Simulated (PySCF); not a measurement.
**C₇H₇NO: a tour of settings**

Which settings matter for C₇H₇NO (`N#CC[C@@H]1CC=CC1=O`), and how do bad ones show?

Programs: PySCF 2.14.0, with density-fitted response routines of our own. Each step states its level of theory. These are calculated values for one molecule in the gas phase, unless marked as measured. Atoms are numbered from 0 throughout.

### 1 The molecule as given

16 atoms, charge 0, multiplicity 1; geometry from: GFN2-xTB.

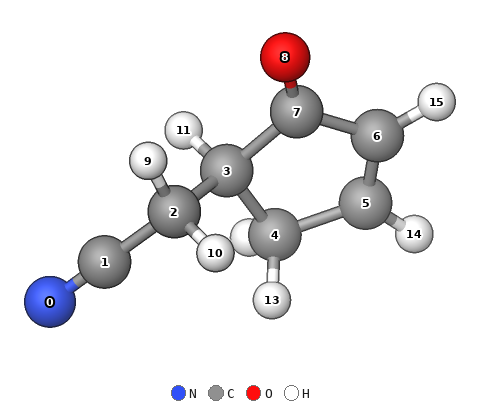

The starting geometry (nitrogen blue, carbon grey, oxygen red, hydrogen white), atoms numbered.

### 2 NMR shieldings: PW91/pcSseg-1

What the job is given:

```
{"job": {"kind": "nmr", "xc": "PW91", "basis": "pcSseg-1", "pop": true}, "charge": 0, "multiplicity": 1}
N      3.383733    -1.177638     0.285028
C      2.581997    -0.408819     0.015403
C      1.543223     0.534495    -0.306058
C      0.258250     0.208473     0.466325
C     -0.402786    -1.119743     0.079751
C     -1.816159    -0.750605    -0.226866
C     -2.037998     0.561888    -0.159854
C     -0.810023     1.275842     0.201079
O     -0.632590     2.466241     0.273043
H      1.876960     1.542077    -0.041356
H      1.355585     0.506346    -1.383637
H      0.481671     0.228720     1.537933
H     -0.353038    -1.862494     0.878253
H      0.070537    -1.567518    -0.798287
H     -2.544110    -1.503236    -0.480013
H     -2.962851     1.074916    -0.352153
```

Method: GIAO PW91/pcSseg-1 NMR shielding, non-relativistic, gas phase.

On the command line:

```
$ OMP_NUM_THREADS=1 python probes_run.py task.json out
```

The driver reads the jobs from task.json and runs them one after another.

The program printed:

```text
coarse grid: 14096 points
cycle   1  E = -400.4267281497  dE =  1.285e+00  |g| = 9.651e-01  |ddm| = 3.911e+00
cycle   2  E = -399.2036320054  dE =  1.223e+00  |g| = 2.488e+00  |ddm| = 4.671e+00
cycle   3  E = -400.5617957508  dE = -1.358e+00  |g| = 4.835e-01  |ddm| = 4.101e+00
cycle   4  E = -400.6169908031  dE = -5.520e-02  |g| = 1.459e-01  |ddm| = 5.750e-01
cycle   5  E = -400.6198006310  dE = -2.810e-03  |g| = 1.005e-01  |ddm| = 1.904e-01
cycle   6  E = -400.6223221197  dE = -2.521e-03  |g| = 2.693e-02  |ddm| = 1.057e-01
cycle   7  E = -400.6225058596  dE = -1.837e-04  |g| = 8.480e-03  |ddm| = 2.866e-02
cycle   8  E = -400.6225143839  dE = -8.524e-06  |g| = 5.833e-03  |ddm| = 9.299e-03
cycle   9  E = -400.6225215989  dE = -7.215e-06  |g| = 6.601e-04  |ddm| = 4.677e-03
final grid: 138264 points
cycle  10  E = -400.7154497909  dE = -4.775e-05  |g| = 1.467e-02  |ddm| = 5.341e-02
cycle  11  E = -400.7151610949  dE =  2.887e-04  |g| = 4.010e-02  |ddm| = 4.605e-02
cycle  12  E = -400.7154878963  dE = -3.268e-04  |g| = 6.316e-03  |ddm| = 4.001e-02
cycle  13  E = -400.7154967936  dE = -8.897e-06  |g| = 9.000e-04  |ddm| = 6.252e-03
cycle  14  E = -400.7154969087  dE = -1.151e-07  |g| = 5.344e-04  |ddm| = 1.058e-03
cycle  15  E = -400.7154969820  dE = -7.323e-08  |g| = 1.446e-04  |ddm| = 5.519e-04
cycle  16  E = -400.7154969853  dE = -3.370e-09  |g| = 7.554e-05  |ddm| = 1.537e-04
cycle  17  E = -400.7154969866  dE = -1.239e-09  |g| = 2.187e-05  |ddm| = 6.501e-05
cycle  18  E = -400.7154969867  dE = -9.993e-11  |g| = 5.131e-06  |ddm| = 1.780e-05
converged SCF energy = -400.7154969867

GIAO shielding tensors (ppm)
atom      isotropic    diamagn.    paramagn.     s11        s22        s33       span
  0 N      -32.007     341.311    -373.318   -200.561   -195.569    300.107    500.667
  1 C       61.028     258.858    -197.830    -56.351    -50.015    289.451    345.801
  2 C      160.113     248.505     -88.392    150.759    158.218    171.362     20.603
  3 C      133.883     254.197    -120.314    121.730    127.977    151.942     30.211
  4 C      138.602     249.280    -110.678    125.345    136.109    154.352     29.008
  5 C        8.561     255.094    -246.533   -118.271     -4.983    148.936    267.208
  6 C       40.986     254.594    -213.608    -53.505     43.646    132.817    186.322
  7 C      -26.801     247.378    -274.179    -99.117    -35.169     53.883    153.000
  8 O     -278.747     399.088    -677.835   -840.707   -352.072    356.538   1197.244
  9 H       28.671      27.921       0.750     23.461     28.091     34.461     11.000
 10 H       29.997      29.425       0.572     26.203     29.171     34.618      8.415
 11 H       29.196      32.618      -3.422     26.199     27.956     33.433      7.235
 12 H       28.372      30.735      -2.363     24.255     27.361     33.501      9.246
 13 H       29.046      31.470      -2.424     24.653     29.413     33.073      8.420
 14 H       23.651      30.539      -6.888     20.316     24.228     26.409      6.093
 15 H       25.365      30.888      -5.523     23.904     25.088     27.103      3.199
```

Wall time 49 s (1 thread of Intel Xeon Platinum 8488C, shared host); peak memory 0.66 GiB.

Shifts follow as δ = σ(reference) − σ, with reference shieldings (ppm) from runs at the same level and on the same kind of geometry: 1H TMS 31.65, 13C TMS 181.5, 15N NH3 266.9, 17O H2O 336.1. The references are single molecules in the gas phase, so shifts against H2O, NH3, PH3, H3PO4 or CFCl3 are not on the usual liquid scales and can be off by tens of ppm.

```
atoms                                environment  σ (ppm)  δ (ppm)
   C7                     ketone carbonyl carbon    -26.8    208.3
   C5                 β carbon of a C=C–C=O unit      8.6    172.9
   C6                 α carbon of a C=C–C=O unit     41.0    140.5
   C1                             nitrile carbon     61.0    120.4
   C3                     sp3 CH α to a carbonyl    133.9     47.6
   C4                            allylic sp3 CH2    138.6     42.9
   C2                     sp3 CH2 α to a nitrile    160.1     21.4
  H14   hydrogen on a β carbon of a C=C–C=O unit    23.65     8.00
  H15  hydrogen on an α carbon of a C=C–C=O unit    25.36     6.29
  H12             hydrogen on an allylic sp3 CH2    28.37     3.28
   H9      hydrogen on an sp3 CH2 α to a nitrile    28.67     2.98
  H13             hydrogen on an allylic sp3 CH2    29.05     2.61
  H11      hydrogen on an sp3 CH α to a carbonyl    29.20     2.46
  H10      hydrogen on an sp3 CH2 α to a nitrile    30.00     1.65
   N0                           nitrile nitrogen    -32.0    298.9
   O8                              ketone oxygen   -278.7    614.9
```

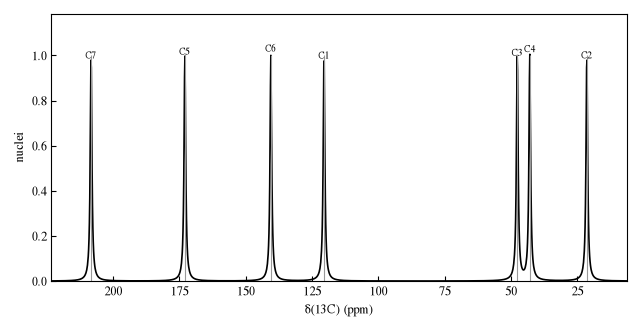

13C lines at the computed shifts, without couplings. Lines are broadened to a width of 0.75 ppm (Lorentzian).

Charges from the same density, by scheme (e):

```csv
atoms,Mulliken,IAO,Hirshfeld,ESP fit
N0,-0.22,-0.24,-0.22,-0.48
C1,0.03,0.13,0.08,0.39
C2,-0.09,-0.29,-0.03,-0.32
C3,-0.36,-0.16,-0.02,0.06
C4,-0.05,-0.28,-0.06,-0.19
C5,-0.08,-0.09,0.00,-0.03
C6,-0.07,-0.21,-0.05,-0.41
C7,0.26,0.34,0.14,0.57
O8,-0.32,-0.39,-0.23,-0.48
```

ESP fit charges:

N0 -0.48; C1 0.39; C2 -0.32; C3 0.06; C4 -0.19; C5 -0.03; C6 -0.41; C7 0.57; O8 -0.48; H9 0.14; H10 0.15; H11 0.06; H12 0.10; H13 0.10; H14 0.13; H15 0.20

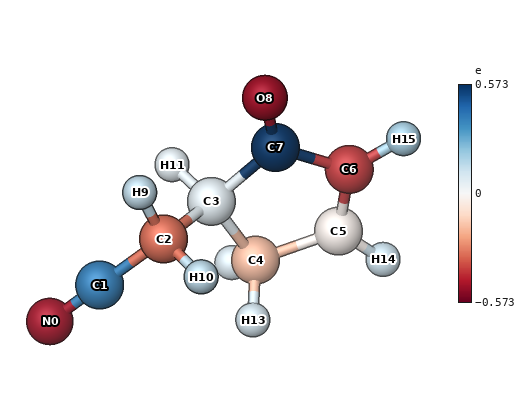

ESP fit charges, as colours on the atoms.

Mayer bond orders: N0–C1 3.08, C1–C2 1.04, C2–C3 1.01, C3–C4 0.99, C4–C5 1.05, C5–C6 1.72, C6–C7 1.07, C7–O8 2.00, C7–C3 0.94.

Ring of atoms C3, C4, C5, C6, C7: NICS(0) 1.6, NICS(1) -3.1, NICS(1)zz -4.1 ppm (means of both faces).

### 3 Spin-spin couplings: PBE0/ANO-RCC-VDZP

Same as in step 2 but for these lines:

```diff
@@ -1,2 +1,2 @@
-{"job": {"kind": "nmr", "xc": "PW91", "basis": "pcSseg-1", "pop": true}, "charge": 0, "multiplicity": 1}
+{"job": {"kind": "j", "xc": "PBE0", "basis": "ANO-RCC-VDZP", "scf": {"aux": "def2-qzvpp-jkfit"}}, "charge": 0, "multiplicity": 1}
 N      3.383733    -1.177638     0.285028
```

Level: PBE0/ANO-RCC-VDZP indirect spin-spin coupling, non-relativistic, gas phase.

The program printed:

```text
final grid: 138264 points
cycle   1  E = -400.3968575712  dE =  1.577e+00  |g| = 8.331e-01  |ddm| = 5.805e+00
cycle   2  E = -399.8312222080  dE =  5.656e-01  |g| = 1.844e+00  |ddm| = 2.481e+00
cycle   3  E = -400.5486056606  dE = -7.174e-01  |g| = 1.593e-01  |ddm| = 1.782e+00
cycle   4  E = -400.5543260189  dE = -5.720e-03  |g| = 6.648e-02  |ddm| = 2.304e-01
cycle   5  E = -400.5553476760  dE = -1.022e-03  |g| = 1.943e-02  |ddm| = 7.289e-02
cycle   6  E = -400.5554285475  dE = -8.087e-05  |g| = 8.107e-03  |ddm| = 2.473e-02
cycle   7  E = -400.5554430528  dE = -1.451e-05  |g| = 2.654e-03  |ddm| = 8.742e-03
cycle   8  E = -400.5554443524  dE = -1.300e-06  |g| = 1.181e-03  |ddm| = 2.956e-03
cycle   9  E = -400.5554446354  dE = -2.830e-07  |g| = 3.114e-04  |ddm| = 1.197e-03
cycle  10  E = -400.5554446583  dE = -2.287e-08  |g| = 6.315e-05  |ddm| = 3.500e-04
cycle  11  E = -400.5554446592  dE = -8.981e-10  |g| = 2.315e-05  |ddm| = 9.320e-05
converged SCF energy = -400.5554446592

Indirect spin-spin couplings (Hz)
  i      j    bonds     total        FC       PSO       DSO        SD
  0 N    9 H    3     -2.571    -2.448    -0.323     0.199         -
  0 N   10 H    3     -2.482    -2.367    -0.312     0.197         -
  0 N   11 H    4      0.151     0.082     0.022     0.047         -
  1 C    9 H    2    -11.653   -11.573    -0.101     0.020         -
  1 C   10 H    2    -11.058   -10.974    -0.115     0.031         -
  1 C   11 H    3      4.089     3.992    -0.149     0.245         -
  1 C   15 H    5      0.447     0.504     0.176    -0.233         -
  2 C    9 H    1    105.709   104.041     0.702     0.966         -
  2 C   10 H    1    105.009   103.260     0.760     0.989         -
  2 C   11 H    2     -6.278    -6.347     0.037     0.032         -
  2 C   12 H    3      1.193     1.262     0.142    -0.211         -
  2 C   13 H    3      6.330     6.233    -0.170     0.267         -
  2 C   14 H    4      0.236     0.304     0.222    -0.289         -
  3 C    9 H    2     -5.534    -5.714     0.110     0.070         -
  3 C   10 H    2     -5.830    -5.937     0.045     0.061         -
  3 C   11 H    1    108.621   106.747     0.642     1.232         -
  3 C   12 H    2     -2.346    -2.336    -0.007    -0.003         -
  3 C   13 H    2     -4.532    -4.620     0.057     0.030         -
  3 C   14 H    3      5.123     5.267     0.277    -0.420         -
  3 C   15 H    3      5.865     6.027     0.271    -0.433         -
  4 C    9 H    3      9.922    10.033     0.257    -0.368         -
  4 C   10 H    3      4.006     3.972    -0.095     0.129         -
  4 C   11 H    2     -2.607    -2.619     0.007     0.005         -
  4 C   12 H    1    102.086   100.293     0.845     0.948         -
  4 C   13 H    1    103.714   101.880     0.827     1.006         -
  4 C   14 H    2      8.418     8.705    -0.014    -0.272         -
  4 C   15 H    3     11.259    11.477     0.287    -0.504         -
  5 C   11 H    3      2.057     2.204     0.076    -0.223         -
  5 C   12 H    2     -8.461    -8.347    -0.022    -0.092         -
  5 C   13 H    2    -10.072   -10.019    -0.002    -0.051         -
  5 C   14 H    1    150.717   150.377    -0.482     0.822         -
  5 C   15 H    2      7.845     9.494    -1.140    -0.509         -
  6 C    9 H    4     -0.306    -0.233     0.178    -0.251         -
  6 C   11 H    3     -0.190    -0.029     0.062    -0.223         -
  6 C   12 H    3      7.028     7.276     0.134    -0.383         -
  6 C   13 H    3      7.317     7.552     0.086    -0.321         -
  6 C   14 H    2      7.656     9.305    -1.167    -0.482         -
  6 C   15 H    1    158.805   158.002    -0.114     0.917         -
  7 C    9 H    3      1.777     1.897    -0.317     0.197         -
  7 C   10 H    3      2.031     1.919    -0.123     0.236         -
  7 C   11 H    2     -7.135    -7.226    -0.143     0.234         -
  7 C   12 H    3      2.006     2.148     0.076    -0.218         -
  7 C   13 H    3     -1.276    -1.166     0.022    -0.133         -
  7 C   14 H    3     14.645    15.027     0.032    -0.414         -
  7 C   15 H    2      6.829     7.310    -0.336    -0.145         -
  8 O   11 H    3     -2.874    -2.972     0.016     0.082         -
  8 O   12 H    4     -1.824    -2.067     0.023     0.220         -
  8 O   13 H    4     -2.376    -2.560    -0.016     0.201         -
  8 O   14 H    4      1.526     0.883     0.398     0.245         -
  8 O   15 H    3     -0.728    -0.969     0.152     0.089         -
  9 H   10 H    2    -24.112   -23.881     1.651    -1.882         -
  9 H   11 H    3      3.045     2.898     0.092     0.056         -
  9 H   12 H    4     -0.459    -0.088     1.199    -1.570         -
  9 H   13 H    4     -0.273     0.064     1.113    -1.449         -
  9 H   14 H    5      0.368     0.726     1.047    -1.404         -
  9 H   15 H    5     -0.198     0.103     0.857    -1.157         -
 10 H   11 H    3     12.590    13.251     1.882    -2.544         -
 10 H   12 H    4     -0.516    -0.198     1.007    -1.325         -
 11 H   12 H    3      5.947     5.602    -0.453     0.798         -
 11 H   13 H    3      1.385     1.919     1.478    -2.012         -
 11 H   14 H    4     -0.720    -0.277     1.185    -1.628         -
 11 H   15 H    4     -0.558    -0.092     1.188    -1.655         -
 12 H   13 H    2    -28.364   -28.195     1.668    -1.837         -
 12 H   14 H    3      4.293     4.367     0.594    -0.668         -
 12 H   15 H    4     -4.215    -3.682     1.306    -1.838         -
 13 H   14 H    3      4.144     4.254     0.639    -0.749         -
 13 H   15 H    4     -4.679    -4.167     1.239    -1.751         -
 14 H   15 H    3      6.686     7.099     0.600    -1.013         -
```

Wall time 36 s (1 thread of Intel Xeon Platinum 8488C, shared host); peak memory 0.87 GiB.

The basis is not made for couplings: without tight functions at the nuclei these values are rough.

A choice of the couplings up to four bonds, sorted by the number of bonds; isotopes 13C, 1H, 15N, 17O:

```
   pair  bonds  J (Hz)  Fermi contact (Hz)  dihedral (°)
 C6–H15      1   158.8               158.0             –
 C5–H14      1   150.7               150.4             –
 C3–H11      1   108.6               106.7             –
  C2–H9      1   105.7               104.0             –
 C2–H10      1   105.0               103.3             –
 C4–H13      1   103.7               101.9             –
 C4–H12      1   102.1               100.3             –
H12–H13      2   -28.4               -28.2             –
 H9–H10      2   -24.1               -23.9             –
  C1–H9      2   -11.7               -11.6             –
 C1–H10      2   -11.1               -11.0             –
 C5–H13      2   -10.1               -10.0             –
 C5–H12      2    -8.5                -8.3             –
 C4–H14      2     8.4                 8.7             –
 C5–H15      2     7.8                 9.5             –
 C6–H14      2     7.7                 9.3             –
 C7–H14      3    14.6                15.0          -179
H10–H11      3    12.6                13.3           179
 C4–H15      3    11.3                11.5           179
  C4–H9      3     9.9                10.0           174
 C6–H13      3     7.3                 7.6          -116
 C6–H12      3     7.0                 7.3           126
H14–H15      3     6.7                 7.1            -1
 C2–H13      3     6.3                 6.2            -8
H11–H12      3     5.9                 5.6           -11
H13–H15      4    -4.7                -4.2             –
H12–H15      4    -4.2                -3.7             –
 O8–H13      4    -2.4                -2.6             –
 O8–H12      4    -1.8                -2.1             –
 O8–H14      4     1.5                 0.9             –
```

The spin-dipole term was not solved, so all couplings lack that part.

The response was solved for the nuclei of H alone, so couplings that need other nuclei can be missing.

Quadrupole couplings from the field gradients of the same density:

```csv
atom,isotope,eQq/h (MHz),η
O8,17O,10.9,0.32
N0,14N,-4.074,0.02
```

Joined with the shifts from before (PW91/pcSseg-1, unscaled), the couplings predict the line list below for 400 MHz.

1H NMR δ 8.00 (dt, J = 6.7, 4.2 Hz, 1H), 6.29 (dt, J = 6.7, 4.4 Hz, 1H), 3.28 (ddt, J = 28.4, 5.9, 4.3 Hz, 1H), 2.98 (dd, J = 24.1, 3.0 Hz, 1H), 2.61 (dtd, J = 28.4, 4.4, 1.4 Hz, 1H), 2.46 (m, 1H), 1.65 (dd, J = 24.1, 12.6 Hz, 1H).

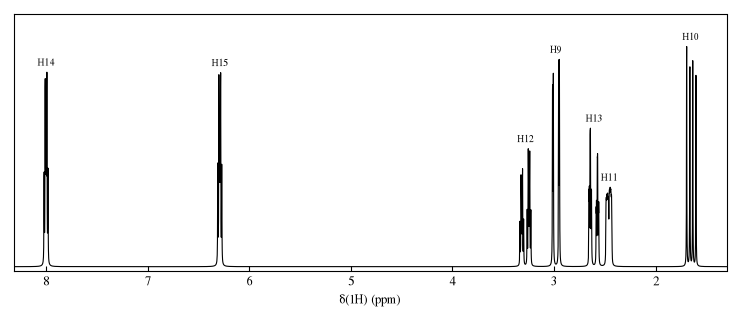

Simulated proton spectrum at 400 MHz, by exact diagonalisation of each spin system; lines 1.2 Hz wide, exchangeable protons uncoupled.

(Part 1 of 2 ends here.)
